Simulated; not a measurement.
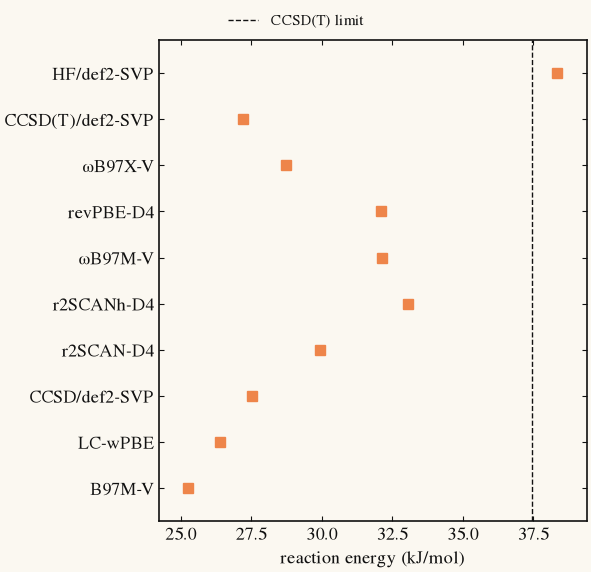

Electronic reaction energy of SnH₃SCl ([SH][SnH2][Cl]) + HF (F) → SnH₃SF ([F][SnH2][SH]) + HCl (Cl) (SMILES in brackets) at several levels (functionals in def2-TZVPP unless a basis is named), isolated molecules at PBE0-D4 triple-zeta geometries, minima by their frequencies, no zero-point or thermal terms. The line is frozen-core CCSD(T) at the basis limit (MP2 extrapolated from triple and quadruple zeta, plus CCSD(T) less MP2 in a smaller set). No dispersion term is added to LC-wPBE. The distance of HF/def2-SVP, CCSD(T)/def2-SVP and CCSD/def2-SVP to the limit includes basis error. Core potentials past Kr.

Question: What do zero-point energy and temperature add?

Answer: Zero-point change −5.0 kJ/mol; at 298.15 K and 1 bar the CCSD(T) limit plus thermal terms gives an enthalpy of reaction of 31.7 and a free energy of 31.4 kJ/mol (harmonic PBE0-D4 modes, ideal gas).

Question: What range do the values span, the line included?

Answer: From 25.3 kJ/mol (B97M-V) to 38.4 kJ/mol (HF/def2-SVP).

Note: outer-core shells are correlated without core-valence functions, which makes the correlated values less sure; spin-orbit coupling is left out, and with Sn it can shift these values.
